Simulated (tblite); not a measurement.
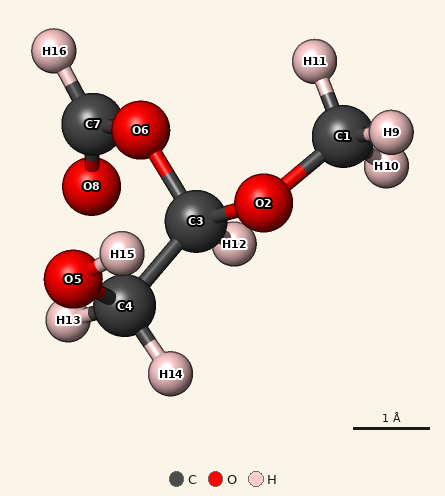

**Figure 1.** The structure as given in the input (ball-and-stick view, seen at a tilt; atoms are numbered from 1 in the order of the input).

# Run report: C₄H₈O₄, molecular dynamics

C₄H₈O₄, computed with GFN2-xTB Langevin dynamics, gas phase (tblite 0.8.0).

### Log
```
t/fs     T/K      E/eV
    0.0   325.3   -786.27629
   25.0   160.5   -785.82587
   50.0   232.6   -785.81329
   75.0   342.4   -785.78709
  100.0   250.5   -785.70721
  125.0   221.5   -785.65456
  150.0   325.5   -785.83170
  175.0   339.5   -785.65141
  200.0   369.1   -785.67311
  225.0   283.6   -785.62406
  250.0   353.8   -785.74987
  275.0   370.7   -785.77973
  300.0   383.6   -785.44690
  325.0   343.2   -785.56208
  350.0   422.6   -785.72298
  375.0   451.8   -785.61342
  400.0   359.4   -785.58898
  425.0   359.3   -785.67684
  450.0   254.4   -785.53016
  475.0   323.0   -785.58784
  500.0   357.3   -785.63823
  525.0   406.9   -785.73058
  550.0   276.6   -785.41639
  575.0   396.8   -785.78328
  600.0   360.6   -785.61549
  625.0   386.2   -785.74609
  650.0   309.5   -785.53605
  675.0   288.8   -785.69801
  700.0   367.2   -785.81325
  725.0   296.4   -785.73424
  750.0   317.4   -785.59762
  775.0   426.9   -785.45603
  800.0   477.9   -785.33314
  825.0   424.0   -785.48282
  850.0   279.2   -785.37833
  875.0   507.2   -785.74125
  900.0   513.1   -785.50210
  925.0   515.2   -785.48274
  950.0   461.9   -785.45333
  975.0   368.1   -785.38068
 1000.0   395.6   -785.54425
```

### Trajectory as extended XYZ (Å, eV, eV/Å), 6 of the 41 frames kept, from step=0 to step=40
```
16
Properties=species:S:1:pos:R:3:forces:R:3 step=0 time_fs=0.0 energy=-786.27629 temperature=325.3
C    -0.4021   -2.1544    0.5026    0.0006  -0.0044   0.0011
O    -0.6356   -0.7978    0.8331    0.0007  -0.0026  -0.0084
C    -0.2676    0.1059   -0.1434    0.0007   0.0011  -0.0043
C    -0.7691    1.4929    0.2890   -0.0006  -0.0013   0.0022
O    -0.2414    1.8743    1.5229   -0.0022   0.0040   0.0018
O     1.1680    0.0994   -0.2582   -0.0029   0.0021   0.0028
C     1.6877    0.6145   -1.3562   -0.0025  -0.0027   0.0001
O     1.0897    1.0716   -2.2842    0.0060  -0.0036  -0.0022
H    -0.7806   -2.7352    1.3401   -0.0045  -0.0004   0.0038
H    -0.9398   -2.4270   -0.4118    0.0059   0.0009  -0.0005
H     0.6647   -2.3500    0.3697   -0.0008   0.0032  -0.0013
H    -0.6846   -0.1545   -1.1330    0.0017  -0.0030  -0.0013
H    -0.4572    2.2401   -0.4434    0.0001  -0.0042   0.0049
H    -1.8677    1.4473    0.3164    0.0017   0.0069   0.0063
H    -0.3583    1.1372    2.1359    0.0007   0.0007  -0.0033
H     2.7863    0.5446   -1.2911   -0.0044   0.0034  -0.0018
16
Properties=species:S:1:pos:R:3:forces:R:3 step=8 time_fs=200.0 energy=-785.67311 temperature=369.1
C    -0.5977   -2.2948    0.4554   -0.5788   0.3167  -0.9538
O    -0.6660   -1.0296    1.1085    0.8392   0.9603  -0.5571
C    -0.5144    0.0457    0.1770   -2.0073   0.0897   0.2425
C    -1.0518    1.4539    0.6467   -0.8735  -2.1558   0.1413
O    -0.5767    1.7319    1.9270    0.1615  -0.5791   0.1249
O     0.7814    0.1767   -0.2796    1.2795  -0.3564  -0.2654
C     1.0416    0.4554   -1.5529   -1.4459   0.3416  -0.8022
O     0.2839    0.7322   -2.4558    0.4679  -0.4407   1.3540
H    -0.5735   -3.0451    1.2347    0.4453  -0.0209   0.0596
H    -1.5602   -2.4672   -0.1044    0.6934   0.1959   0.1842
H     0.2552   -2.3482   -0.2892   -0.7506  -0.0846   1.0385
H    -1.1710   -0.2167   -0.6413   -0.2654  -0.1045  -1.0024
H    -0.7447    2.1535   -0.1267    0.2028   0.3538   0.2776
H    -2.1925    1.3398    0.5605    1.1077   0.4108   0.5985
H    -0.2948    0.8636    2.3200   -0.4284   1.0519  -0.3012
H     2.0991    0.3984   -1.6748    1.1526   0.0213  -0.1392
16
Properties=species:S:1:pos:R:3:forces:R:3 step=16 time_fs=400.0 energy=-785.58898 temperature=359.4
C    -1.1572   -2.3417    0.7970    1.0026   0.0965   3.0394
O    -1.1706   -1.0686    1.5155    0.1318   0.1405  -1.7750
C    -1.1850    0.0415    0.6081   -0.0712  -1.4141  -0.6173
C    -1.4364    1.3223    1.3870   -1.5565  -0.7979   0.3799
O    -0.6541    1.3603    2.5053    1.1504   0.3438   1.3829
O     0.0945    0.0315   -0.0088   -0.1081   0.1984   0.3040
C     0.1625    0.1912   -1.3005    2.4613  -0.7671   0.6842
O    -0.6145    0.4519   -2.1290   -2.6261   0.7189  -1.2751
H    -1.0291   -3.0889    1.6158    0.4895   0.4518  -0.3353
H    -2.1213   -2.5440    0.5059   -2.2676  -0.1711  -1.4332
H    -0.4159   -2.5225    0.0374    0.2729   0.5415  -0.1296
H    -1.9137   -0.1529   -0.2397    0.1676   0.3669   0.8194
H    -1.3875    2.2653    0.8351    0.4863  -0.3711  -0.1056
H    -2.4749    1.1988    1.7239   -0.5246   0.2410  -0.1662
H    -0.8011    0.5841    3.0911    0.0348   0.4368  -0.7571
H     1.1889   -0.0384   -1.5787    0.9569  -0.0148  -0.0155
16
Properties=species:S:1:pos:R:3:forces:R:3 step=24 time_fs=600.0 energy=-785.61549 temperature=360.6
C    -1.3966   -2.3848    0.7563    1.2856   0.3380  -0.7810
O    -1.0096   -1.2032    1.4547   -0.7681  -0.1974  -0.4727
C    -1.1740   -0.0995    0.6269    0.9590  -1.4398  -1.0882
C    -1.2768    1.1605    1.4089    0.8986   0.3963   1.2346
O    -0.2694    1.1072    2.4063    1.0369   0.5652   0.3532
O     0.0508   -0.1917   -0.2027   -0.5440   1.0009  -0.6008
C     0.0301    0.5366   -1.3206   -0.4917   0.3732   1.2627
O    -0.8994    1.1872   -1.6869   -0.7930   0.1661  -0.3271
H    -1.4771   -3.1509    1.4821    0.1949  -0.7953   0.4966
H    -2.3210   -2.2193    0.2813   -1.6862   0.1534  -0.2957
H    -0.7514   -2.6550   -0.1333    0.1426   0.2073   1.2407
H    -2.0420   -0.2239   -0.0335   -0.0381   0.0949  -0.1945
H    -1.1918    2.0944    0.7756    0.1219  -1.0355   0.7919
H    -2.1804    1.1575    2.0110   -0.8652   0.1048  -0.5230
H    -0.1196    0.2092    2.7908   -0.5612   0.6916  -0.8028
H     0.9750    0.6396   -1.8054    1.1079  -0.6239  -0.2938
16
Properties=species:S:1:pos:R:3:forces:R:3 step=32 time_fs=800.0 energy=-785.33314 temperature=477.9
C    -0.6220   -2.3411    1.2989   -0.4650  -1.2112  -2.4741
O    -0.8986   -1.1686    1.9421   -0.3268   0.7591   1.2952
C    -1.0120   -0.1221    1.0718   -0.0016   0.8752  -0.8473
C    -1.3076    1.1850    1.8750    1.2818  -0.5874  -0.8244
O    -0.3378    1.2148    2.9488   -1.5950   1.0125  -1.8295
O     0.2584    0.0651    0.3607    0.4295  -0.3747  -0.7136
C     0.3253    0.6642   -0.8625   -2.3615  -0.4095   1.3841
O    -0.6735    1.2213   -1.2769    2.0057  -0.4572  -0.4463
H    -0.5378   -3.2236    1.9099   -0.0389   0.1956   0.6763
H    -1.4165   -2.5743    0.4977    0.5611   0.2419   0.8704
H     0.2913   -2.1872    0.7369    0.5361  -0.4221  -0.1800
H    -1.8286   -0.3775    0.3319    0.6076   0.5567   0.0658
H    -1.1300    2.0279    1.2103    0.0383   0.1135   0.0026
H    -2.3733    1.1375    2.1169    0.2434   0.2295   0.6374
H    -0.8791    0.7074    3.5057    0.0455  -1.1230   2.0299
H     1.3253    0.4326   -1.3336   -0.9602   0.6011   0.3535
16
Properties=species:S:1:pos:R:3:forces:R:3 step=40 time_fs=1000.0 energy=-785.54425 temperature=395.6
C     0.1682   -1.8840    1.6592    0.1019  -0.1483  -1.2183
O    -0.9116   -0.9557    1.7903    1.4965  -0.1414   0.3365
C    -0.8198   -0.0058    0.8026    0.8054   0.1167   0.0440
C    -1.9052    1.0029    1.0790    0.7521   0.0718  -1.3479
O    -1.7653    1.4845    2.3608   -0.5115   0.1922   0.2691
O     0.5586    0.6072    0.6910   -0.8115  -0.8130   1.0987
C     0.9545    1.7159    0.1113   -1.0158   0.6158  -0.9273
O     0.3210    2.4935   -0.5726    1.0810  -1.1355   1.1146
H     0.3525   -2.3071    2.6205    0.0337  -0.3827   0.5147
H    -0.0660   -2.6808    0.8877    0.0561   0.6936   0.7963
H     1.0615   -1.3266    1.3046   -0.3838  -0.5367   0.3672
H    -0.9112   -0.5373   -0.1114   -0.3152  -0.2025  -1.5967
H    -1.6519    1.7504    0.3226   -0.7306   0.7192   0.3165
H    -2.8384    0.4825    0.8121   -0.2101   0.3734   0.4375
H    -1.7261    0.7077    2.9368    0.0252   0.1068   0.1062
H     2.0506    1.7339    0.3385   -0.3734   0.4707  -0.3109
```

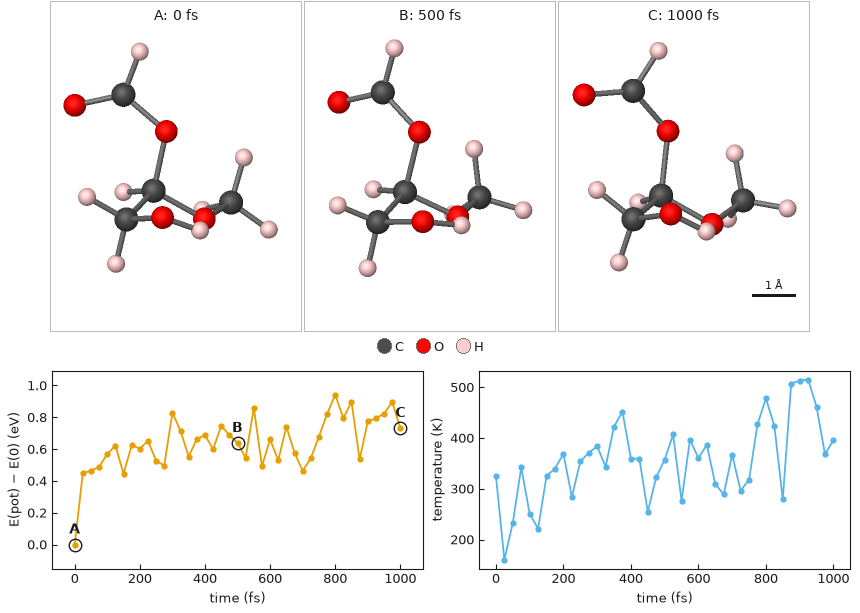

**Figure 2.** Frames of the molecular dynamics (ball-and-stick, seen at a tilt) above the curves, on which the letters mark them. The trajectory kept here has 41 frames over 1000 fs. The temperature starts at 325 K, ranges from 160 to 515 K and averages 387 K over the second half. The potential energy ends 0.732 eV above its first value. After an unweighted best fit of the last frame on the first, the root-mean-square displacement is 0.37 Å, and O8 has moved furthest (0.88 Å).

This output came from the following input.

### Input
```
{"job": {"kind": "md", "xc": "GFN2-xTB", "basis": "xTB", "temperature": 400, "steps": 2000, "every": 50}, "charge": 0, "multiplicity": 1}
C     -0.402087    -2.154421     0.502647
O     -0.635587    -0.797779     0.833094
C     -0.267614     0.105915    -0.143382
C     -0.769078     1.492875     0.289012
O     -0.241417     1.874292     1.522911
O      1.168002     0.099450    -0.258205
C      1.687712     0.614504    -1.356179
O      1.089655     1.071559    -2.284174
H     -0.780587    -2.735195     1.340135
H     -0.939796    -2.426954    -0.411766
H      0.664744    -2.350021     0.369695
H     -0.684640    -0.154476    -1.133005
H     -0.457172     2.240124    -0.443408
H     -1.867655     1.447319     0.316446
H     -0.358341     1.137152     2.135912
H      2.786262     0.544601    -1.291141
```

The first line tells a small driver script what to run in tblite; the rest is the geometry in Å.

Launched with:
```bash
OMP_NUM_THREADS=1 python <driver script> task.json out
```

### Summary

```json
{"quantity": "outcome", "value": "finished"}
{"quantity": "mean temperature over the second half", "value": "387 K"}
{"quantity": "trajectory", "value": "41 frames kept, 1000 fs"}
{"quantity": "hardware", "value": "1 CPU thread, shared host"}
{"quantity": "wall time", "value": "8.4 s"}
{"quantity": "peak memory", "value": "0.18 GiB"}
```

Hardware: one thread of Intel Xeon 6975P-C. The machine was shared with other jobs.
